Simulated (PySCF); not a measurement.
# CH4O2Si: NMR shielding calculation

- system: CH4O2Si
- method: GIAO HSE06/pcSseg-1 NMR shielding, non-relativistic, gas phase (PySCF 2.14.0)

The geometry comes from this level: GFN2-xTB. Figures and captions count atoms from 1; the log counts them from 0 in places.

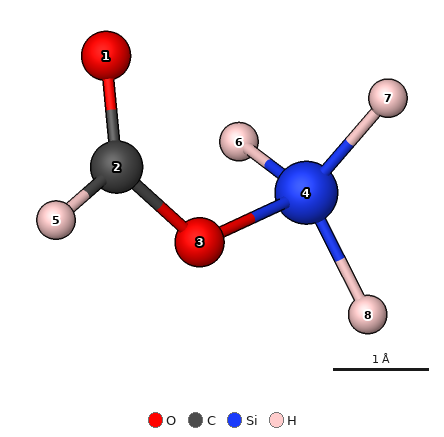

The structure (ball-and-stick view, seen at a tilt; atoms are numbered from 1 in the order of the input). Bond lengths as drawn: C–H 1.11 Å, C–O 1.19 to 1.31 Å, H–Si 1.46 Å and O–Si 1.67 Å.

Key numbers

- outcome: converged
- total energy: −480.155459 hartree
- HOMO: −8.04 eV
- LUMO: −0.49 eV
- dipole moment: 1.90 D
- isotropic shielding, O: −128.4 to 148.3 ppm
- isotropic shielding, C: 20.7 ppm
- isotropic shielding, Si: 385.6 ppm
- isotropic shielding, H: 23.6 to 27.1 ppm
- hardware: 1 CPU thread, shared host
- wall time: 9.2 s
- peak memory: 0.43 GiB

Settings chosen away from the usual ones: HSE06/pcSseg-1.

Input
```
{"job": {"kind": "nmr", "xc": "HSE06", "basis": "pcSseg-1", "pop": true}, "charge": 0, "multiplicity": 1}
O      1.551879    -0.945905     0.654963
C      1.467106     0.082411     0.054532
O      0.352316     0.637154    -0.347794
Si    -1.160166    -0.024264    -0.071673
H      2.340637     0.694129    -0.235315
H     -1.225033    -1.328139    -0.720375
H     -1.370682    -0.115842     1.367851
H     -1.947000     1.009869    -0.726753
```

The first line tells a small driver script what to run in PySCF; the rest is the geometry in Å.

Launched with:
```bash
OMP_NUM_THREADS=1 python <driver script> task.json out
```

What the program printed
```
coarse grid: 7368 points
cycle   1  E = -479.9686885170  dE =  6.055e-01  |g| = 9.010e-01  |ddm| = 2.489e+00
cycle   2  E = -479.6013420025  dE =  3.673e-01  |g| = 1.645e+00  |ddm| = 1.549e+00
cycle   3  E = -480.0962938815  dE = -4.950e-01  |g| = 2.915e-01  |ddm| = 1.172e+00
cycle   4  E = -480.1110124437  dE = -1.472e-02  |g| = 8.418e-02  |ddm| = 2.105e-01
cycle   5  E = -480.1121889507  dE = -1.177e-03  |g| = 1.031e-02  |ddm| = 4.514e-02
cycle   6  E = -480.1122073246  dE = -1.837e-05  |g| = 3.322e-03  |ddm| = 9.695e-03
cycle   7  E = -480.1122098004  dE = -2.476e-06  |g| = 6.125e-04  |ddm| = 3.141e-03
final grid: 67040 points
cycle   8  E = -480.1554574266  dE = -1.310e-05  |g| = 3.361e-03  |ddm| = 1.159e-02
cycle   9  E = -480.1554555720  dE =  1.855e-06  |g| = 4.214e-03  |ddm| = 3.483e-03
cycle  10  E = -480.1554584627  dE = -2.891e-06  |g| = 1.534e-03  |ddm| = 2.823e-03
cycle  11  E = -480.1554588765  dE = -4.138e-07  |g| = 3.286e-04  |ddm| = 1.006e-03
cycle  12  E = -480.1554588965  dE = -1.997e-08  |g| = 6.712e-05  |ddm| = 2.072e-04
cycle  13  E = -480.1554588972  dE = -7.171e-10  |g| = 1.971e-05  |ddm| = 5.598e-05
```

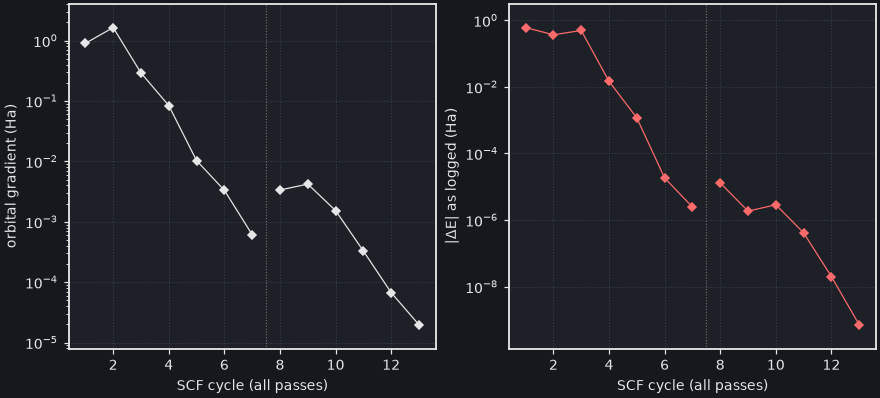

Convergence of the self-consistent field: orbital gradient and size of the energy change against the SCF cycle. The dotted line marks the change from a coarse to the final integration grid. The first 7 cycles use a coarse grid, the final grid takes over at cycle 8, and the field converges after 13 cycles in all.

```
converged SCF energy = -480.1554588972

GIAO shielding tensors (ppm)
atom      isotropic    diamagn.    paramagn.     s11        s22        s33       span
  0 O     -128.374     401.422    -529.796   -400.483   -251.029    266.390    666.873
  1 C       20.691     246.977    -226.286    -80.865     62.831     80.106    160.972
  2 O      148.310     399.348    -251.038     -2.629    217.809    229.750    232.378
  3 Si     385.649     879.905    -494.256    358.775    358.923    439.250     80.474
  4 H       23.609      26.544      -2.936     19.169     23.615     28.042      8.873
  5 H       26.674      29.696      -3.022     23.719     25.076     31.228      7.508
  6 H       26.677      29.705      -3.028     23.720     25.080     31.229      7.509
  7 H       27.116      29.525      -2.409     23.758     25.984     31.606      7.848
```

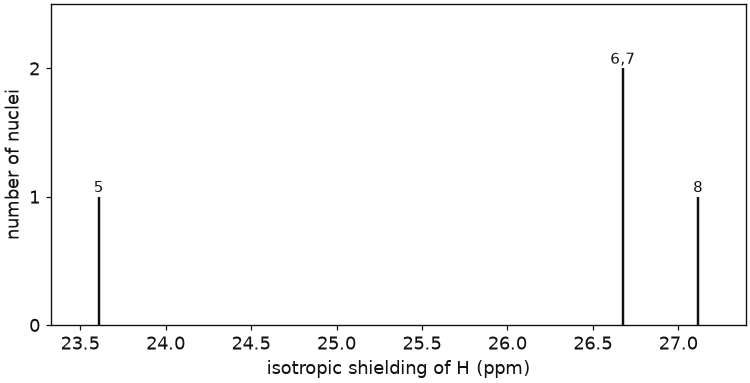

Isotropic shieldings of the hydrogen nuclei in this fixed geometry, labelled by atom number; shielding grows to the right, so chemical shift grows to the left. The least shielded is H5 (23.6 ppm), the most shielded H8 (27.1 ppm).

Hardware used: one thread of Arm Neoverse V1. The machine was shared with other jobs.
